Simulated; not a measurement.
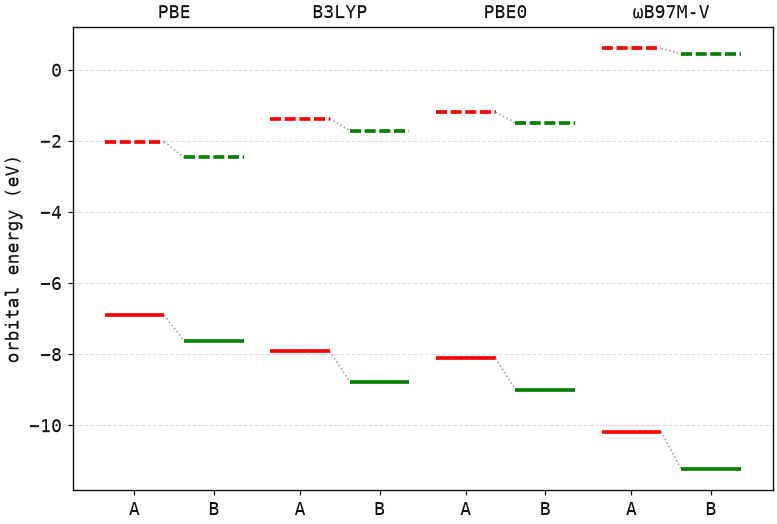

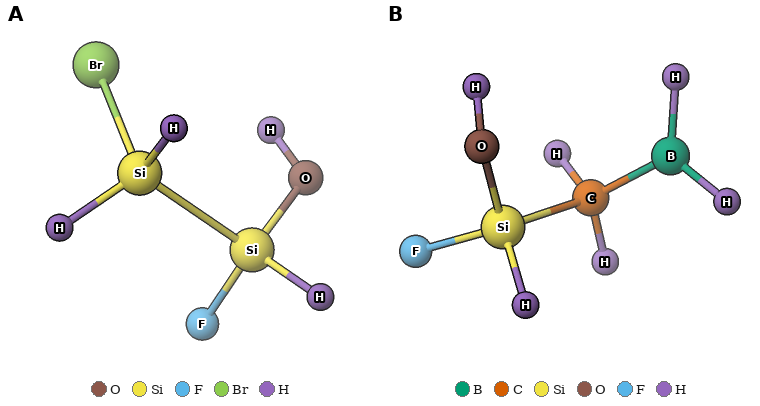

One change: A, Si₂H₄OBrF (SMILES O[Si@H](F)[SiH2]Br), becomes B, CH₆BFOSi (SMILES BC[Si@@H](O)F). SiH₂Br (bound through Si) on Si is replaced by CH₄B (bound through C). HOMO (solid) and LUMO (dashed) computed in def2-TZVPP at PBE0-D4/def2-TZVP geometries, both minima by their frequencies, gas phase. Empty levels above zero depend strongly on the basis.

> What does the change do to HOMO and LUMO?

PBE: the HOMO falls by 0.73 eV, the LUMO falls by 0.44 eV, and the separation goes from 4.88 to 5.16 eV. B3LYP: the HOMO falls by 0.85 eV, the LUMO falls by 0.34 eV, and the separation goes from 6.55 to 7.06 eV. PBE0: the HOMO falls by 0.87 eV, the LUMO falls by 0.29 eV, and the separation goes from 6.92 to 7.50 eV. ωB97M-V: the HOMO falls by 1.06 eV, the LUMO falls by 0.16 eV, and the separation goes from 10.78 to 11.68 eV.

> Do the functionals agree on the effect?

They agree on the direction for both levels; the HOMO shift lies between −1.06 and −0.73 eV and the LUMO shift between −0.44 and −0.16 eV, while the separations themselves differ by up to 6.5 eV between functionals.

Note: one conformer of each flexible molecule.
